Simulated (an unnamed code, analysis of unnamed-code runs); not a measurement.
# MgH2 (P4_2/mnm), V_H hop (2.5 Å): attempt frequency at charge 0

Aim: the prefactor of a hop in MgH2 (P4_2/mnm) (V_H hop (2.5 Å), charge 0) from the modes of the moving atom at the start and at the top of a path found beforehand. Model: a cell of 72 host atoms with 1 H taken out.

Program: the unnamed code. Level of theory: plane-wave PAW DFT, r2SCAN; finite-difference force constants of the moving atom alone. Results are calculated unless marked as measured.

## 1. Set-up

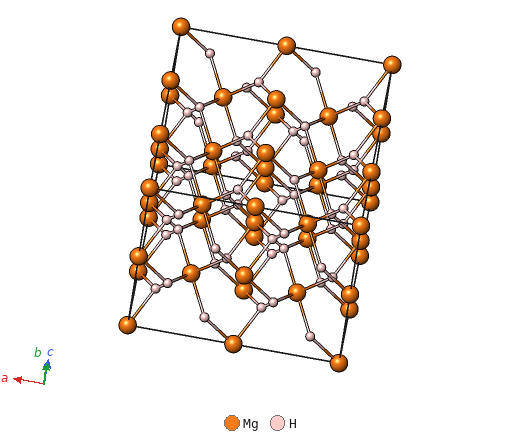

The starting structure, seen from a free direction (magnesium orange, hydrogen pink). Some periodic images of atoms are drawn too.

The cell holds 71 atoms: 24 Mg and 47 H. Cell: a = 8.970 Å, b = 8.970 Å, c = 8.990 Å, α = 90.0°, β = 90.0°, γ = 90.0°. It derives from MgH2 (space group P4_2/mnm). Nearest the centre at fractional (0.500, 0.500, 0.500): H47 at 1.22 Å, Mg61 at 1.51 Å, Mg67 at 1.52 Å, H64 at 2.45 Å, H9 at 2.45 Å, H15 at 2.45 Å, H70 at 2.45 Å, Mg7 at 3.16 Å.

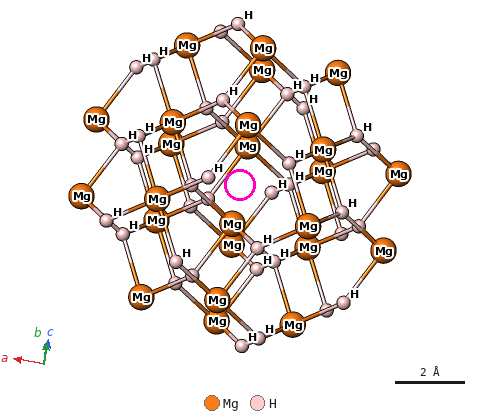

The atoms within 5 Å of the centre. A ring marks the middle of the ideal hop wherever no atom is near it.

The cell's shortest repeat is 9.0 Å.

## 2. Vibrations of the moving atom at the start point

Harmonic transition-state theory takes the prefactor from the modes at the minimum and at the top. Only the moving atom is displaced, by 0.02 Å, which takes six displaced runs and a reference; the host's atoms are held.

The input, q0_M1.start.modes/input.yaml:

```yaml
crystal:
  lattice:
    - [8.97000988, 0.0, 0.0]
    - [0.0, 8.97000988, 0.0]
    - [0.0, 0.0, 8.98962369]
  atoms:
    - { symbol: Mg, position: [0.24943758, 0.24964662, 0.16641253] }
    - { symbol: Mg, position: [0.0003199, -0.00042605, 0.00032976] }
    - { symbol: H, position: [0.34773207, 0.34710835, 3.403e-05] }
    - { symbol: H, position: [0.40233855, 0.09774784, 0.1668134] }
    - { symbol: H, position: [0.15214899, 0.15221551, 9.62e-05] }
    - { symbol: H, position: [0.0972446, 0.40257909, 0.16673517] }
    - { symbol: Mg, position: [0.25007139, 0.25172966, 0.49998332] }
    - { symbol: Mg, position: [0.0002375, 4.777e-05, 0.33387691] }
    - { symbol: H, position: [0.34678202, 0.34841679, 0.33255193] }
    - { symbol: H, position: [0.40229254, 0.0986109, 0.50001225] }
    - { symbol: H, position: [0.15204314, 0.15294483, 0.33370586] }
    - { symbol: H, position: [0.0959522, 0.40194593, 0.50007502] }
    - { symbol: Mg, position: [0.24934726, 0.24975606, 0.83364521] }
    - { symbol: Mg, position: [0.00019532, 8.325e-05, 0.66688815] }
    - { symbol: H, position: [0.34675736, 0.34837404, 0.66750017] }
    - { symbol: H, position: [0.40212647, 0.09769309, 0.83354448] }
    - { symbol: H, position: [0.15225191, 0.15278614, 0.66639179] }
    - { symbol: H, position: [0.09716946, 0.40257494, 0.83340267] }
    - { symbol: Mg, position: [0.25080409, 0.74985722, 0.16685599] }
    - { symbol: Mg, position: [0.00021616, 0.50052887, 7.184e-05] }
    - { symbol: H, position: [0.3472391, 0.84828936, 9.713e-05] }
    - { symbol: H, position: [0.40277601, 0.59751822, 0.16549386] }
    - { symbol: H, position: [0.15221676, 0.65296907, 8.878e-05] }
    - { symbol: H, position: [0.09789241, 0.90216585, 0.16735265] }
    - { symbol: Mg, position: [0.25054478, 0.75021809, 0.5000739] }
    - { symbol: Mg, position: [-0.00016634, 0.50032545, 0.33339909] }
    - { symbol: H, position: [0.34858823, 0.84730862, 0.33375152] }
    - { symbol: H, position: [0.15335078, 0.65185005, 0.33381911] }
    - { symbol: H, position: [0.09797891, 0.90222765, 0.50032856] }
    - { symbol: Mg, position: [0.25069089, 0.74984607, 0.83328913] }
    - { symbol: Mg, position: [-0.00032326, 0.50037044, 0.66670046] }
    - { symbol: H, position: [0.34829805, 0.84743133, 0.6664851] }
    - { symbol: H, position: [0.40290435, 0.59781177, 0.83472821] }
    - { symbol: H, position: [0.15334079, 0.65178633, 0.66639171] }
    - { symbol: H, position: [0.09788144, 0.90224706, 0.83322233] }
    - { symbol: Mg, position: [0.75093689, 0.24992353, 0.16677615] }
    - { symbol: Mg, position: [0.49994912, 0.00040369, 0.00014709] }
    - { symbol: H, position: [0.84776406, 0.34776757, 0.00027917] }
    - { symbol: H, position: [0.90306967, 0.0976466, 0.16685413] }
    - { symbol: H, position: [0.65287757, 0.15254394, 0.00033066] }
    - { symbol: H, position: [0.59801902, 0.40229801, 0.16667076] }
    - { symbol: Mg, position: [0.75028902, 0.25024755, 0.50036721] }
    - { symbol: Mg, position: [0.50044694, 0.00090995, 0.3333688] }
    - { symbol: H, position: [0.84725146, 0.34801249, 0.33356591] }
    - { symbol: H, position: [0.90248156, 0.09791482, 0.50038505] }
    - { symbol: H, position: [0.6528497, 0.15302373, 0.33340224] }
    - { symbol: H, position: [0.59560314, 0.40409918, 0.50014949] }
    - { symbol: Mg, position: [0.75060611, 0.24999219, 0.8338973] }
    - { symbol: Mg, position: [0.50005345, 0.00089219, 0.66692054] }
    - { symbol: H, position: [0.84705297, 0.34808575, 0.66718728] }
    - { symbol: H, position: [0.90271843, 0.09746342, 0.83381979] }
    - { symbol: H, position: [0.65246918, 0.15320214, 0.66727924] }
    - { symbol: H, position: [0.59789423, 0.40248311, 0.83372348] }
    - { symbol: Mg, position: [0.75041464, 0.75065138, 0.16682013] }
    - { symbol: Mg, position: [0.50051247, 0.49986202, 0.00013222] }
    - { symbol: H, position: [0.84779985, 0.84790931, 0.0003037] }
    - { symbol: H, position: [0.90254694, 0.59801054, 0.16688139] }
    - { symbol: H, position: [0.65341959, 0.65232254, 0.00027729] }
    - { symbol: H, position: [0.59742576, 0.90279678, 0.16671383] }
    - { symbol: Mg, position: [0.74823779, 0.75038788, 0.50031845] }
    - { symbol: Mg, position: [0.50003, 0.50002816, 0.33163386] }
    - { symbol: H, position: [0.84691817, 0.84848986, 0.33404736] }
    - { symbol: H, position: [0.90174613, 0.59820917, 0.50000975] }
    - { symbol: H, position: [0.6514485, 0.65355436, 0.33299473] }
    - { symbol: H, position: [0.59809093, 0.90451128, 0.50023853] }
    - { symbol: Mg, position: [0.75035484, 0.75061006, 0.83381093] }
    - { symbol: Mg, position: [0.49987655, 0.50011789, 0.66855363] }
    - { symbol: H, position: [0.8472987, 0.84810492, 0.66659626] }
    - { symbol: H, position: [0.90251016, 0.59789229, 0.83342479] }
    - { symbol: H, position: [0.65154917, 0.6534707, 0.66754801] }
    - { symbol: H, position: [0.5974363, 0.90282954, 0.83349206] }
  symmetry: { detect: false }
basis:
  ecutwfc: 500
  xc_grid: 2
hamiltonian:
  xc: r2scan
kpoints:
  mp_grid: { grid: [1, 1, 1] }
magnetization:
  spin_polarized: true
  initial_magnetization: 1
  spin_locking: { lock_magnetization: hard }
scf:
  occupations: { method: fixed }
  max_iter: 100
phonons:
  supercell: [1, 1, 1]
  displaced_sites: [46]
  amplitude: 0.02
```

Started as:

```console
> dft run input.yaml --threads 4 --pin off --max-ram 7536MiB --backend cpu --events-out ev --progress --plain --runs-dir out
```

Numbers of over 12 decimals in the logs are rounded to 6 here.

Log:

```text
[... repeated set-up lines and file paths are left out, and long positions are rounded to six places ...]
Warning: basis.xc_grid 2: finite-displacement phonons take 5 at the least, and a number is run as typed, so the frequencies can be off [figures from the program's tests cut]
Warning: This run holds its total moment fixed (magnetization.spin_locking.lock_magnetization: hard) and mixes its density by anderson or broyden (scf.mixing.algorithm, typed or taken by auto). [...]
Engine: dft, aarch64-unknown-linux-gnu
Pseudopotentials: kind: paw
Pseudopotential: Mg, paw, valence charge 10, recommended cutoff 500 eV (meta_gga), Mg.paw
Pseudopotential: H, paw, valence charge 1, recommended cutoff 500 eV (meta_gga), H.paw
Functional definition: r2SCAN
  parameter k0 = 0.174
  parameter k1 = 0.065
  parameter a1 = 4.9479
  exchange = r2scan_x(k0 = k0, k1 = k1, a1 = a1)
  correlation = r2scan_c
Crystal: 71 atoms, lattice volume = 723.315 Å³
Basis set: ecut = 500 eV, 18333 PW (Γ), exchange–correlation on 144×144×144 points (8 copies of the dense FFT grid, shifted against one another)
Bands: 215, of which v1, the nominal top of the filled ones, is band 144 counted from 1 (143 counted from 0)
Symmetry: 1 space group operations
k-points: 1
Non-local potential: Mg, projectors of the file, l = 0: 3, l = 1: 2, l = 2: 1
Non-local potential: H, projectors of the file, l = 0: 2, l = 1: 1
PAW form: soft (Blöchl's): semilocal exchange-correlation on the pseudo side does not see the compensation charge
PAW frozen core: Mg, regenerated for the run's functional (the file was generated under x = pbe(κ = 0.804, μ = 0.219515), c = pbe(β = 0.066725))
PAW one-centre angular grid: Mg, 302 points (default); XC on 224 Gauss nodes
PAW one-centre angular grid: H, 302 points (default); XC on 160 Gauss nodes
Initial density: superposition of atomic densities (chi_scale 0.1, normalization cell, long waves kept (reshape's long-wave potential 0.02 eV rms))
Starting moments: Σ|m| = 1 μB on 71 of 71 sites
Initial wavefunctions: pseudopotential atomic-orbital guess
Functional: x = r2scan, c = r2scan; τ floored in thin density (d = 2e-4 eV/Å³)
SCF 1 converged in 13 iterations: F = -46999.836916 eV  dr2 = 3.55e-9
  greatest PAW one-centre occupation: 1.000 electrons in one spin orbital (limit 2), on the Mg atom at site 60 (counted from 0), in its partial waves of l = 0
Initial density: read from a saved state, or passed on in memory by an earlier SCF of this step, an earlier step, the calling program or the single point that the run made first
Stability of the state it starts from, as read at its close in the collinear treatment: not read, because the mixer in use, unlike msr1, does not test its closes by its own steps (another_mixer); its run was given moments
Starting moments: Σ|m| = 1 μB on 71 of 71 sites; this step starts from the density that it was given
iter 1 solved again at ethr=2.16e-8 eV; its pass at ethr=3.10e-3 eV (dr2=6.20e-5 eV) is discarded
SCF iter   1: F=—  HF=-46999.836559 eV  |F-HF|=—  |Δ(HF+E_count)|=         —  Δρ=5.55e-7 (↑5.48e-7 ↓5.55e-7)  dr2=3.06e-9  dr2_τ=1.73e-10  dr2_m=1.67e-10  M=1.000 μB ∫|m|=1.090 μB  β_m=1.20  ethr=2.16e-8  ⟨swp⟩=4.0  Hψ=2303  notcnv=0  defer=137
eigensolver tolerance schedule: the retry pair's looser diagonalisation over-reported the residual by 20298.89 of it (diagonalisation noise at 0.16 of the residual, at the tolerance the schedule requests for it); [...]
preconditioner: auto → Resta (q_TF=auto, 2.339 Å⁻¹)  ε∞=2.5  [insulator: Δε(μ)=2.772 eV  Ē_g=10.830 eV  n_scr=170 (ndim 8)  ℏωp=13.5 eV  f_vac=0.000  ε∞_Penn≈2.5]
spin=Collinear: Resta preconditioning applied to the charge; magnetization (m = ρ↑ − ρ↓) channel mixes plain (no charge-response kernel on spin).
SCF iter   2: F=—  HF=-46999.836916 eV  |F-HF|=—  |Δ(HF+E_count)|=   3.57e-4  Δρ=4.22e-7 (↑4.22e-7 ↓4.19e-7)  dr2=2.07e-9  dr2_τ=9.70e-11  dr2_m=7.99e-12  M=1.000 μB ∫|m|=1.090 μB  β_m=1.20  ethr=1.07e-12  ⟨swp⟩=3.5  Hψ=851  notcnv=0  defer=136  κ⁻¹=1.0e0(r=1)
SCF iter   3: F=—  HF=-46999.836916 eV  |F-HF|=—  |Δ(HF+E_count)|=   2.47e-9  Δρ=2.86e-7 (↑2.86e-7 ↓2.86e-7)  dr2=1.02e-9  dr2_τ=4.52e-11  dr2_m=1.52e-12  M=1.000 μB ∫|m|=1.090 μB  β_m=1.20  ethr=1.00e-12  ⟨swp⟩=2.0  Hψ=345  notcnv=0  defer=136  κ⁻¹=2.7e-1(r=2)
SCF iter   4: F=-46999.836916 eV  HF=-46999.836916 eV  |F-HF|=1.46e-11  |Δ(HF+E_count)|=   2.62e-9  Δρ=5.28e-8 (↑5.28e-8 ↓5.07e-8)  dr2=4.87e-11  dr2_τ=4.38e-13  dr2_m=2.05e-12  M=1.000 μB ∫|m|=1.090 μB  ethr=1.00e-12  ⟨swp⟩=22.0  Hψ=3189  notcnv=0
SCF 2 converged in 4 iterations: F = -46999.836916 eV  dr2 = 4.87e-11
Initial density: handed on by an earlier stage of this run
Initial wavefunctions: those handed on with the density
iter 1 solved again at ethr=1.00e-12 eV; its pass at ethr=3.10e-3 eV (dr2=4.42e-11 eV) is discarded
SCF iter   1: F=—  HF=-46999.836916 eV  |F-HF|=—  |Δ(HF+E_count)|=         —  Δρ=5.28e-8 (↑5.28e-8 ↓5.07e-8)  dr2=4.89e-11  dr2_τ=4.38e-13  dr2_m=2.05e-12  M=1.000 μB ∫|m|=1.090 μB  β_m=1.20  ethr=1.00e-12  ⟨swp⟩=2.5  Hψ=1494  notcnv=0
[...]
SCF iter   9: F=-46999.836022 eV  HF=-46999.836022 eV  |F-HF|=5.09e-11  |Δ(HF+E_count)|=  7.79e-10  Δρ=5.67e-8 (↑5.67e-8 ↓5.50e-8)  dr2=6.99e-11  dr2_τ=4.21e-13  dr2_m=9.91e-13  M=1.000 μB ∫|m|=1.090 μB  ethr=1.00e-12  ⟨swp⟩=2.0  Hψ=1250  notcnv=0
SCF 8 converged in 9 iterations: F = -46999.836022 eV  dr2 = 6.99e-11
iter 1 solved again at ethr=6.59e-10 eV; its pass at ethr=3.10e-3 eV (dr2=1.89e-6 eV) is discarded
SCF iter   1: F=—  HF=-46999.835993 eV  |F-HF|=—  |Δ(HF+E_count)|=         —  Δρ=1.54e-5 (↑1.54e-5 ↓1.42e-5)  dr2=1.86e-6  dr2_τ=9.92e-8  dr2_m=3.55e-9  M=1.000 μB ∫|m|=1.090 μB  β_m=1.20  ethr=6.59e-10  ⟨swp⟩=2.0  Hψ=1087  notcnv=0  defer=115
SCF iter   2: F=—  HF=-46999.835992 eV  |F-HF|=—  |Δ(HF+E_count)|=   7.29e-7  Δρ=1.05e-5 (↑1.05e-5 ↓1.05e-5)  dr2=9.22e-7  dr2_τ=3.59e-8  dr2_m=8.64e-11  M=1.000 μB ∫|m|=1.090 μB  β_m=1.20  ethr=6.49e-10  ⟨swp⟩=2.0  Hψ=386  notcnv=0  defer=115  κ⁻¹=1.0e0(r=1)
SCF iter   3: F=—  HF=-46999.835993 eV  |F-HF|=—  |Δ(HF+E_count)|=   7.40e-7  Δρ=4.36e-6 (↑4.36e-6 ↓4.30e-6)  dr2=1.65e-7  dr2_τ=5.31e-9  dr2_m=4.76e-11  M=1.000 μB ∫|m|=1.090 μB  β_m=1.20  ethr=3.21e-10  ⟨swp⟩=2.0  Hψ=387  notcnv=0  defer=115  κ⁻¹=2.3e-1(r=2)
SCF iter   4: F=—  HF=-46999.835993 eV  |F-HF|=—  |Δ(HF+E_count)|=   1.79e-7  Δρ=7.68e-7 (↑7.67e-7 ↓7.68e-7)  dr2=1.46e-8  dr2_τ=3.16e-11  dr2_m=1.12e-11  M=1.000 μB ∫|m|=1.090 μB  β_m=1.20  ethr=5.75e-11  ⟨swp⟩=2.0  Hψ=387  notcnv=0  defer=115  κ⁻¹=2.6e-3(r=3)
SCF iter   5: F=—  HF=-46999.835993 eV  |F-HF|=—  |Δ(HF+E_count)|=   3.03e-9  Δρ=2.46e-7 (↑1.63e-7 ↓2.46e-7)  dr2=6.30e-10  dr2_τ=2.07e-11  dr2_m=3.86e-11  M=1.000 μB ∫|m|=1.090 μB  β_m=1.20  ethr=5.09e-12  ⟨swp⟩=2.0  Hψ=533  notcnv=0  defer=115  κ⁻¹=4.4e-4(r=4)
SCF iter   6: F=—  HF=-46999.835993 eV  |F-HF|=—  |Δ(HF+E_count)|=  5.02e-10  Δρ=1.36e-7 (↑1.36e-7 ↓1.23e-7)  dr2=2.43e-10  dr2_τ=7.02e-12  dr2_m=1.48e-12  M=1.000 μB ∫|m|=1.090 μB  β_m=1.20  ethr=1.00e-12  ⟨swp⟩=4.0  Hψ=1057  notcnv=0  κ⁻¹=9.8e-5(r=5)
SCF iter   7: F=-46999.835993 eV  HF=-46999.835993 eV  |F-HF|=2.18e-11  |Δ(HF+E_count)|=  2.84e-10  Δρ=4.05e-8 (↑3.48e-8 ↓4.05e-8)  dr2=2.29e-11  dr2_τ=4.22e-13  dr2_m=1.17e-12  M=1.000 μB ∫|m|=1.090 μB  ethr=1.00e-12  ⟨swp⟩=3.5  Hψ=1036  notcnv=0
SCF 9 converged in 7 iterations: F = -46999.835993 eV  dr2 = 2.29e-11
SCF converged after 2 iterations
Stability not checked: this state was not tested for a lower state beside it, because the mixer in use, unlike msr1, does not test its closes by its own steps (another_mixer; see scf.mixing.algorithm and scf.lower_state_search)
Magnetization: 1.0000 μB (144.0000 up, 143.0000 down)
Absolute magnetization: 1.0893 μB (∫|ρ↑−ρ↓|, with the PAW one-centre terms)
Spin contamination: 0.0025 ħ² per cell (⟨S²⟩ above its minimum at these occupations)
Per-site moments (μB) at R_I (Å): [(0.000870447, 0.797480), (0.000339681, 0.795868), (0.00183319, 0.799395), [... 68 left out ...]
Free energy (F): -46999.836916 eV
Harris-Foulkes:  -46999.836916 eV  (|F-HF|=7.28e-12)
Internal energy: -46999.836916 eV  (E = F + TS)
E sigma→0 (E₀):  -46999.836916 eV
Fermi energy:    4.084546 (↑ 4.084546, ↓ 1.228453) eV
--- Per-component energies (eV) ---
  E_band       = -9357.111103
  E_kinetic    = 2490.600983
  E_local      = -41328.297544  (includes V_loc(G=0)·N_el)
  E_nonlocal   = 2360.582775
  E_hartree    = 14833.117675
  E_xc         = -1099.242791
  E_vxc        = -1561.213468  (∫ρ·V_xc dr)
  E_paw        = -7133.971927  (= ΣΔE_a)
  E_vpaw       = -1069.898862  (= ΣTr[D̂ρ^β])
  E_aug_tail   = -0.022583  (compensation charges beyond the density's cutoff)
  E_vtau       = 84.902278  (kinetic-family band-sum trace: ∫τ·v_τ [+ j·A + Jᵃ·Aᵃ] dr)
  E_ewald      = -17121.974509
  E_core_change = -0.628996  (= ΣΔE_core)
  E_smearing   = -0.000000  (= −TS)
  E_closure    = -0.000000  (closes the sum)
  Σ components = -46999.836916   (vs F -46999.836916, Δ=0.00e0)
--- Forces (eV/Å), atoms counted from 1 ---
  atom   1  Mg     0.00128639     0.00238504     0.00947732
  atom   2  Mg     0.00562921     0.00244242    -0.00140826
  [... 4 atoms left out ...]
  atom   7  Mg    -0.00266571     0.00014119     0.00275728
  [... 1 atom left out ...]
  atom   9  H     -0.00168135     0.00113571     0.00396348
  [... 5 atoms left out ...]
  atom  15  H     -0.00056580     0.00316840    -0.00185773
  [... 9 atoms left out ...]
  atom  25  Mg    -0.00639282    -0.00162810     0.00119417
  [... 21 atoms left out ...]
  atom  47  H      0.00342345     0.00202144     0.00072882
  [... 12 atoms left out ...]
  atom  60  Mg     0.00355386    -0.00228628    -0.00091626
  atom  61  Mg     0.00118697     0.00067835     0.00723418
  [... 2 atoms left out ...]
  atom  64  H      0.00285837     0.00016543    -0.00010430
  [... 2 atoms left out ...]
  atom  67  Mg     0.00443640     0.00043028    -0.00398529
  [... 2 atoms left out ...]
  atom  70  H      0.00118059    -0.00037859    -0.00246543
  [... 1 atom left out ...]
  max |Σ_I F_I| component: 4.82e-3 eV/Å
--- Band table (eV) ---
  k-point 0 ↑: bands = ["-74.7088", "-74.6705", "-74.6691", "-74.6435", [... 207 left out ...] "14.4894", "14.4920", "14.5194", "14.5254"]
  k-point 0 ↓: bands = ["-74.6947", "-74.6555", "-74.6541", "-74.6413", [... 207 left out ...] "14.5054", "14.5166", "14.5357", "14.5633"]
--- Phonons: 6 displaced members + reference (amplitude 0.02 Å, Σ member SCF iterations 50) ---
  symmetry images taken by strict's conditions (phonons.symmetry_images: auto; settled by no image being taken that strict refuses)
  force constants formed among 1 of 71 sites (H 46); the other 70 at rest. The modes move the named sites alone.
  the frequencies, the zero-point energy and the sums are of the block with the acoustic sum rule laid on its rows. Row sums over every site: 9.8e-3 eV/Å² at the most
  transpose residual: 8.1e-5 eV/Å²
  largest component of a force at the reference: 3.4e-3 eV/Å on a named site, 1.0e-2 eV/Å on a site at rest
  frequencies among the named sites at Γ of the cell (cm⁻¹): 664.71 1107.56 1206.26
  unstable modes among the named sites: 0
  frequencies as built, with no sum rule (cm⁻¹): 665.00 1107.25 1204.27
  zero-point energy: 0.184645 eV/cell   skipped modes (ω ≤ 0): 0
  not written: the harmonic force-constant file, the file of eigenvectors (these modes' are written with the force constants), the density of states and the dispersion, which are of every site
```

Run time: 1.9 min. Hardware: 4 threads of Arm Neoverse V2, shared host; peak memory 1.6 GiB; 7.4 min of CPU time.

Numbers from this step:

| Item | Value |
| --- | --- |
| free energy | -46999.8369 eV |
| total moment | 1 μB |
| integral of the absolute spin density | 1.089 μB |
| spin contamination | 0.002546 |
| frequencies of moving atom | 664.7, 1108, 1206 cm⁻¹ (negative: imaginary) |

The three modes are 665, 1108 and 1206 cm⁻¹: all real, a minimum for this atom with the others held.

(Continued in part 2 of 2.)

[Logs are printed without paths, hosts, clocks, repeated set-up lines and the standing remarks that a program may print on its own settings, such as how far it seeks lower states.]

[Hosts, paths, dates, database ids (printed as entryN), source tags and the programs' standing remarks are cut or masked in the printed files.]
